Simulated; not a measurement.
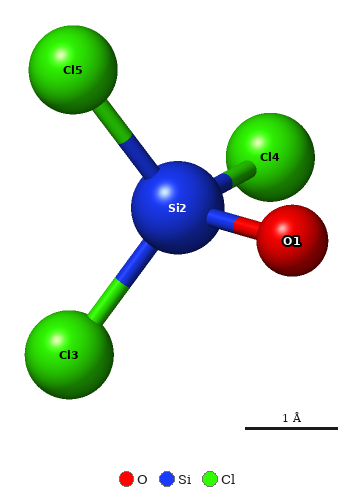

Figure 1. The input geometry (ball-and-stick view, seen at a tilt; atoms are numbered from 1 in the order of the input).

# SiCl$_{3}$O (charge −1): geometry relaxation

System: SiCl$_{3}$O, charge −1.
Method: PBE0/def2-SVP, RKS.

The geometry comes from this level: PBE0-D4/def2-TZVP. Figures and captions count atoms from 1; the log counts them from 0 in places.

## Input
```yaml
crystal:
  periodic: [false, false, false]
  atoms:
    - {symbol: O, position_ang: [0.815000, -1.070800, 1.039300]}
    - {symbol: Si, position_ang: [0.038600, -0.018800, 0.041000]}
    - {symbol: Cl, position_ang: [-1.536500, 0.855600, 0.950500]}
    - {symbol: Cl, position_ang: [-0.542800, -1.265500, -1.438700]}
    - {symbol: Cl, position_ang: [1.275600, 1.425900, -0.633600]}
basis:
  gaussian: {orbitals: def2-SVP}
relax: {}
hamiltonian: {xc: pbe0}
total_charge: -1
```

Hardware: 1 thread of Arm Neoverse V1, 24 GiB of memory available, shared host.

Command:
```bash
dft run input.yaml --threads 1 --pin off --max-ram 3480MiB --events-out events.jsonl --progress --plain --runs-dir runs
```

## The program's output
```
The last accepted step is kept in runs//last_step.txt (removed where the run ends without a failure and the disk answers)
Functional definition: PBE0
  name "PBE0"
  parameter a = 0.25
  parameter kappa = 0.804
  parameter beta = 0.06672455060314922
  exchange = (1 - a)*pbe_x(kappa = kappa, mu = beta*pi^2/3) + a*exact_x
  correlation = pbe_c(beta = beta)
827 factors; integrals over basis functions are off by at most 2.8e-4 eV
mean field evaluation 1: about -47459.8198 eV, gradient 4.9e1 eV
mean field evaluation 2: about -47372.1416 eV, gradient 1.8e2 eV
mean field evaluation 4: about -47464.8383 eV, gradient 6.7e0 eV
mean field evaluation 8: about -47464.9514 eV, gradient 8.1e-2 eV
mean field -47464.95142937 eV, -1744.3047921296 hartree, gradient 2.1e-5 eV, S^2 0.000000; 0 other end points of the search recorded, 0 dependent functions left out
the calculation of the forces begins
reference -47464.95144772 eV, -1744.3047928041 hartree; 37, 37 occupied and 49, 49 virtual orbitals, 827 factors
relax step   1: F+E_penalty+E_count = -47464.95142937 eV  Δ(F+E_penalty+E_count) = +0.000e0 eV  max|allowed force component| = 5.144e0 eV/Å  Δτ_max = 0.0000 Å  (24 SCF iters, accepted)
these checks for a lower state are left out or cut short: starts, cluster_reference, orbital_swaps, neighbouring_geometries, increment
827 factors; integrals over basis functions are off by at most 2.6e-4 eV
mean field evaluation 16: about -47465.1781 eV, gradient 1.8e1 eV
mean field -47465.81488591 eV, -1744.3365235724 hartree, gradient 4.6e-5 eV, S^2 0.000000; 0 other end points of the search recorded, 0 dependent functions left out
the calculation of the forces begins
reference -47465.81490461 eV, -1744.3365242596 hartree; 37, 37 occupied and 49, 49 virtual orbitals, 827 factors
relax step   2: F+E_penalty+E_count = -47465.81488591 eV  Δ(F+E_penalty+E_count) = -8.635e-1 eV  max|allowed force component| = 1.557e0 eV/Å  Δτ_max = 0.1948 Å  (28 SCF iters, accepted)
these checks for a lower state are left out or cut short: starts, cluster_reference, orbital_swaps, neighbouring_geometries, increment
827 factors; integrals over basis functions are off by at most 2.4e-4 eV
mean field -47465.89294016 eV, -1744.3393920129 hartree, gradient 7.6e-5 eV, S^2 0.000000; 0 other end points of the search recorded, 0 dependent functions left out
the calculation of the forces begins
reference -47465.89295889 eV, -1744.3393927014 hartree; 37, 37 occupied and 49, 49 virtual orbitals, 827 factors
relax step   3: F+E_penalty+E_count = -47465.89294016 eV  Δ(F+E_penalty+E_count) = -7.805e-2 eV  max|allowed force component| = 3.065e-1 eV/Å  Δτ_max = 0.0554 Å  (24 SCF iters, accepted)
these checks for a lower state are left out or cut short: starts, cluster_reference, orbital_swaps, neighbouring_geometries, increment
827 factors; integrals over basis functions are off by at most 2.4e-4 eV
mean field -47465.89685673 eV, -1744.3395359442 hartree, gradient 4.4e-5 eV, S^2 0.000000; 0 other end points of the search recorded, 0 dependent functions left out
the calculation of the forces begins
reference -47465.89687548 eV, -1744.3395366336 hartree; 37, 37 occupied and 49, 49 virtual orbitals, 827 factors
relax step   4: F+E_penalty+E_count = -47465.89685673 eV  Δ(F+E_penalty+E_count) = -3.917e-3 eV  max|allowed force component| = 7.363e-2 eV/Å  Δτ_max = 0.0190 Å  (24 SCF iters, accepted)
these checks for a lower state are left out or cut short: starts, cluster_reference, orbital_swaps, neighbouring_geometries, increment
827 factors; integrals over basis functions are off by at most 2.4e-4 eV
mean field evaluation 32: about -47465.8933 eV, gradient 4.4e-1 eV
mean field -47465.89724892 eV, -1744.3395503572 hartree, gradient 4.6e-5 eV, S^2 0.000000; 0 other end points of the search recorded, 0 dependent functions left out
the calculation of the forces begins
reference -47465.89726766 eV, -1744.3395510456 hartree; 37, 37 occupied and 49, 49 virtual orbitals, 827 factors
relax step   5: F+E_penalty+E_count = -47465.89724892 eV  Δ(F+E_penalty+E_count) = -3.922e-4 eV  max|allowed force component| = 1.530e-3 eV/Å  Δτ_max = 0.0057 Å  (24 SCF iters, accepted)
```

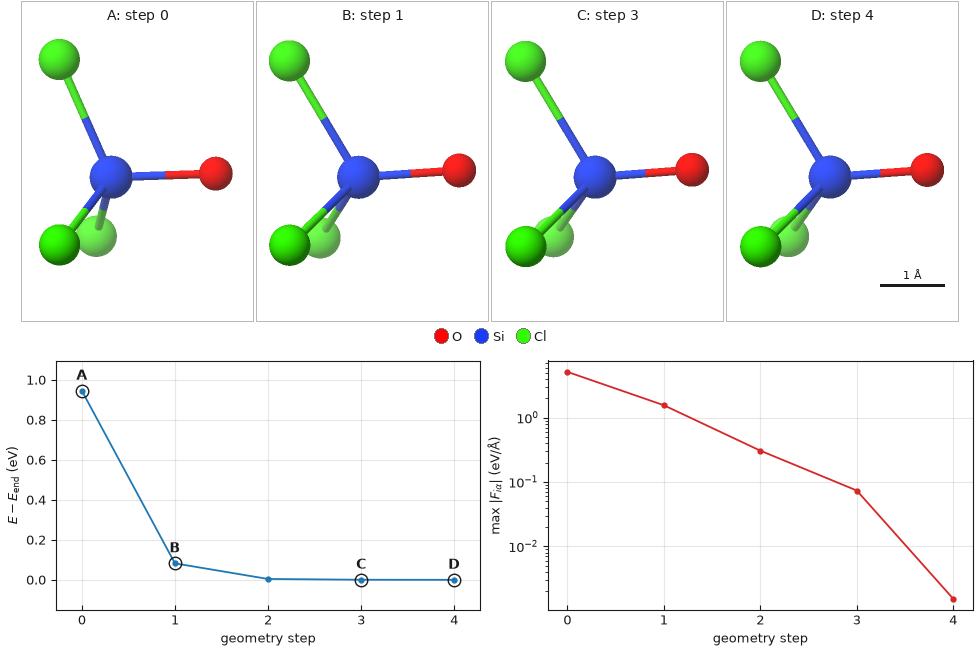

Figure 2. Frames of the relaxation (ball-and-stick view, seen at an oblique angle) above the curves, on which the letters mark them (the first geometry is step 0 here and step 1 in the log).

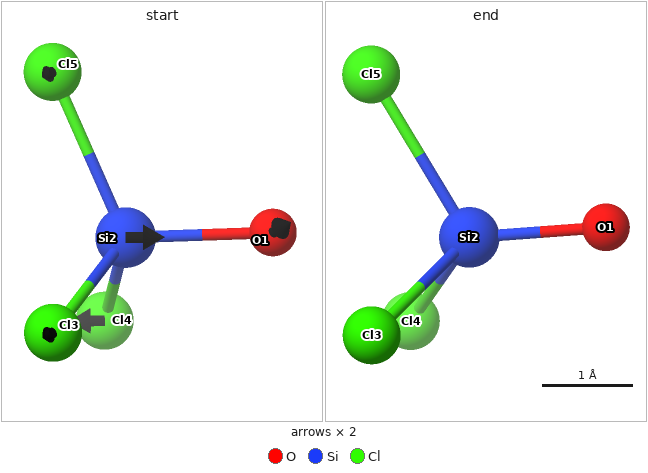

Figure 3. Before (left) and after (right) the relaxation, at one scale (ball-and-stick view, seen at an oblique angle). The black arrows give the displacements, magnified 2 times. The largest move after the best rigid fit is that of Si2, 0.22 Å. Largest moves by element: Si 0.22 Å, Cl 0.20 Å, O 0.16 Å. Distances before and after: O1–Si2 1.645 → 1.541 Å, Si2–Cl3 2.018 → 2.121 Å. Among the angles that change: O1–Si2–Cl4 100.7° → 116.8°, Cl3–Si2–Cl4 111.9° → 101.2°, Cl3–Si2–Cl5 108.6° → 101.2°. Over 4 geometry steps the energy falls by 0.946 eV. The largest force component goes from 5.1 to 0.0015 eV/Å. (Atoms are counted from 1 in the order of the input.)

```
827 factors; integrals over basis functions are off by at most 2.4e-4 eV
mean field -47465.89724892 eV, -1744.3395503572 hartree, gradient 4.6e-5 eV, S^2 0.000000; 1 other end points of the search recorded, 0 dependent functions left out
the calculation of the forces begins
reference -47465.89726766 eV, -1744.3395510456 hartree; 37, 37 occupied and 49, 49 virtual orbitals, 827 factors
Total energy: -47465.89726766 eV, -1744.3395510456 hartree
Atom 0 at     0.890608    -1.051913     1.180958 Å, force    -0.000551     0.000297    -0.000873 eV/Å
Atom 1 at     0.139489    -0.167279     0.166590 Å, force     0.000697    -0.001530     0.000679 eV/Å
Atom 2 at    -1.578462     0.853820     0.875576 Å, force    -0.000852     0.000364     0.000194 eV/Å
Atom 3 at    -0.635227    -1.132437    -1.555437 Å, force     0.000253     0.000243     0.000539 eV/Å
Atom 4 at     1.233493     1.424209    -0.709187 Å, force     0.000453     0.000625    -0.000539 eV/Å
Dipole moment:    -0.319156     0.375942    -0.430989 e Å
```

## Trajectory as extended XYZ (Å, eV, eV/Å), 5 frames, from step=1 to step=5
```
5
Properties=species:S:1:pos:R:3:forces:R:3 step=1 energy=-47464.95143
O     0.8150   -1.0708    1.0393   -1.5599   2.8044  -1.7543
Si    0.0386   -0.0188    0.0410    3.6757  -5.1438   4.6701
Cl   -1.5365    0.8556    0.9505   -1.5497   1.0827   0.1787
Cl   -0.5428   -1.2655   -1.4387   -1.1230  -0.2551  -2.0848
Cl    1.2756    1.4259   -0.6336    0.5568   1.5118  -1.0098
5
Properties=species:S:1:pos:R:3:forces:R:3 step=2 energy=-47465.81489
O     0.9010   -1.0849    1.1872   -1.1744   1.4592  -1.5573
Si    0.1270   -0.1547    0.1490    1.1373  -1.5177   1.4710
Cl   -1.5702    0.8899    0.8845    0.0358  -0.1180  -0.1102
Cl   -0.6343   -1.1811   -1.5709    0.0750   0.3169   0.2460
Cl    1.2264    1.4572   -0.6912   -0.0737  -0.1404  -0.0495
5
Properties=species:S:1:pos:R:3:forces:R:3 step=3 energy=-47465.89294
O     0.8976   -1.0635    1.1891   -0.2245   0.3065  -0.2880
Si    0.1439   -0.1654    0.1752    0.0970  -0.2589   0.0785
Cl   -1.5847    0.8556    0.8703    0.0804  -0.0342   0.0155
Cl   -0.6385   -1.1271   -1.5592    0.0621   0.0403   0.1246
Cl    1.2316    1.4268   -0.7169   -0.0150  -0.0537   0.0693
5
Properties=species:S:1:pos:R:3:forces:R:3 step=4 energy=-47465.89686
O     0.8907   -1.0468    1.1830    0.0318  -0.0736   0.0300
Si    0.1390   -0.1696    0.1649   -0.0391   0.0584  -0.0485
Cl   -1.5759    0.8538    0.8770   -0.0164  -0.0041  -0.0093
Cl   -0.6375   -1.1346   -1.5602    0.0224   0.0199   0.0470
Cl    1.2335    1.4237   -0.7063    0.0012  -0.0006  -0.0192
5
Properties=species:S:1:pos:R:3:forces:R:3 step=5 energy=-47465.89725
O     0.8906   -1.0519    1.1810   -0.0006   0.0003  -0.0009
Si    0.1395   -0.1673    0.1666    0.0007  -0.0015   0.0007
Cl   -1.5785    0.8538    0.8756   -0.0009   0.0004   0.0002
Cl   -0.6352   -1.1324   -1.5554    0.0003   0.0002   0.0005
Cl    1.2335    1.4242   -0.7092    0.0005   0.0006  -0.0005
```

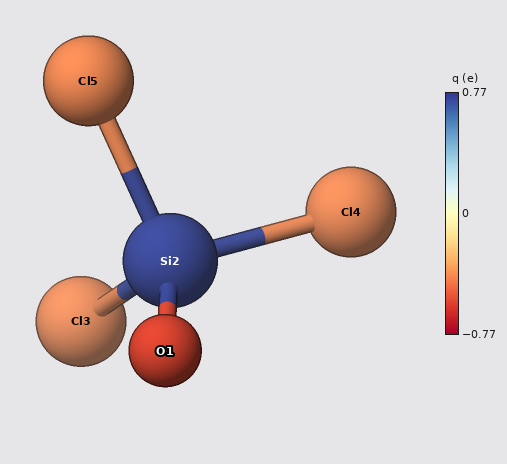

Figure 4. Mulliken charges, as the colour of each atom (ball-and-stick view, seen at a tilt; atoms are numbered from 1 in the order of the input). By element: O −0.56, Si +0.73 and Cl −0.39 e.

## Summary

| quantity | value |
| --- | --- |
| outcome | converged |
| total energy | −1744.339551 hartree |
| basis functions | 86 |
| largest force | 0.002 eV/Å |
| SCF solution under orbital rotations | stable |
| wall time | 21 s |
| peak memory | 0.19 GiB |
